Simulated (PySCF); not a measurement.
# C₅H₁₁PSi: what the fields show

```yaml
atoms:
  - { symbol: P, position_ang: [3.0580, -0.0592, -0.3186] }
  - { symbol: Si, position_ang: [0.9627, 0.4293, -0.9593] }
  - { symbol: C, position_ang: [0.1433, 1.9738, -0.1677] }
  - { symbol: C, position_ang: [-1.0319, 1.1347, 0.3699] }
  - { symbol: C, position_ang: [-0.5317, -0.2585, -0.0031] }
  - { symbol: C, position_ang: [-0.5994, -1.4253, 0.9380] }
  - { symbol: C, position_ang: [-1.4429, -1.4136, -0.2952] }
  - { symbol: H, position_ang: [2.9932, -1.3611, -0.7825] }
  - { symbol: H, position_ang: [2.7067, -0.4388, 0.9647] }
  - { symbol: H, position_ang: [0.8750, 0.3145, -2.4222] }
  - { symbol: H, position_ang: [0.7199, 2.4381, 0.6292] }
  - { symbol: H, position_ang: [-0.1667, 2.7619, -0.8471] }
  - { symbol: H, position_ang: [-1.1933, 1.2599, 1.4406] }
  - { symbol: H, position_ang: [-1.9626, 1.3724, -0.1454] }
  - { symbol: H, position_ang: [-1.0855, -1.2762, 1.8918] }
  - { symbol: H, position_ang: [0.2383, -2.1075, 0.9816] }
  - { symbol: H, position_ang: [-2.5060, -1.2542, -0.1843] }
  - { symbol: H, position_ang: [-1.1860, -2.0839, -1.1022] }
```

Geometry: GFN2-xTB.

Method: PySCF 2.14.0, PBE0/pcSseg-1, SCF density, gas phase, non-relativistic.

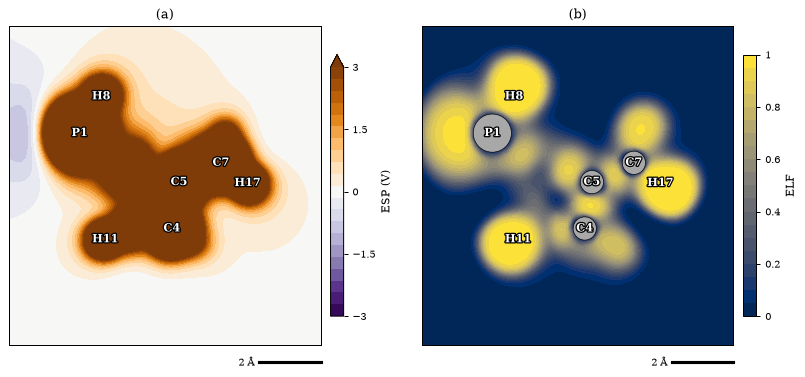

Figure 1. (a) molecular electrostatic potential; (b) electron localisation function on the plane of atoms C5, C7 and H17. Grey discs cover the atomic cores in the ELF map.

Q: Describe what can be read from this map.

A:
- The plane passes through P, C and H nuclei.
- C–C (1.50 Å): the ELF peaks at about 0.85 between the atoms; a shared electron pair.
- C–H (1.08 Å): the ELF climbs to about 1 towards the hydrogen, as it does in any bond to H: an ordinary covalent bond to hydrogen.
- C–C (1.53 Å): the ELF peaks at about 0.95 between the atoms: a covalent bond.
- P–H (1.38 Å): the ELF climbs to about 1 towards the hydrogen.
- The ELF also peaks beside P1, away from the bonds: lone-pair regions.
- In this plane, outside the dense part of the molecule, the potential is most negative (−1.0 V) near P1.

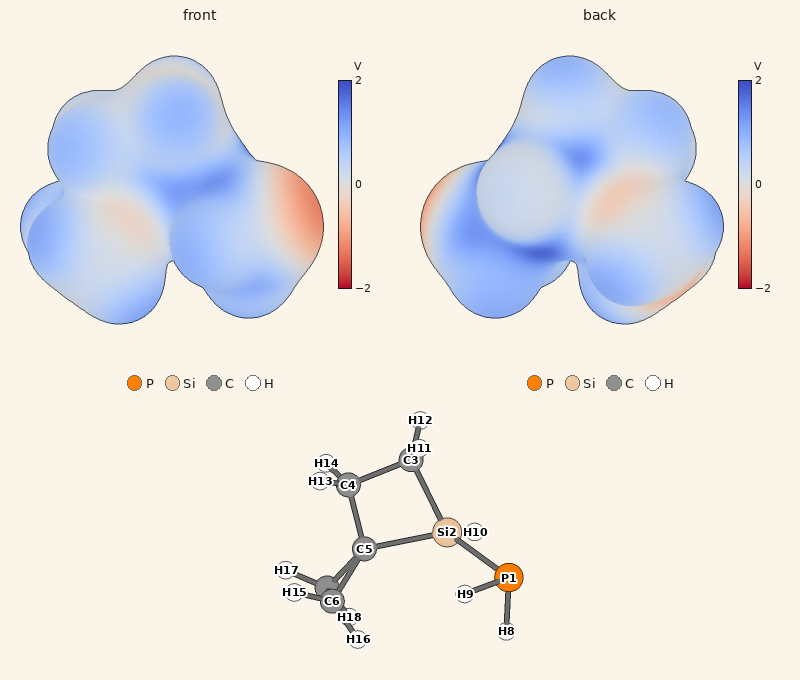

Figure 2. The electrostatic potential painted on the density surface at 0.004 e/bohr³, seen from the front and from behind; the colour scale runs from red (negative) to blue (positive). The bare structure is drawn below in the same view.

Q: Where is the surface potential most negative and most positive?

A: The most negative region (about −1.1 V, or −25 kcal/mol for a unit charge) lies over P1, the most positive (about +1.6 V, or +37 kcal/mol for a unit charge) over Si2.

Time and hardware: the PBE0/pcSseg-1 NMR shielding run behind this (18 atoms in its input) needed 76 s on one thread of Arm Neoverse V1, with a peak memory of 0.85 GiB. The host was shared with other jobs, which can slow a run.
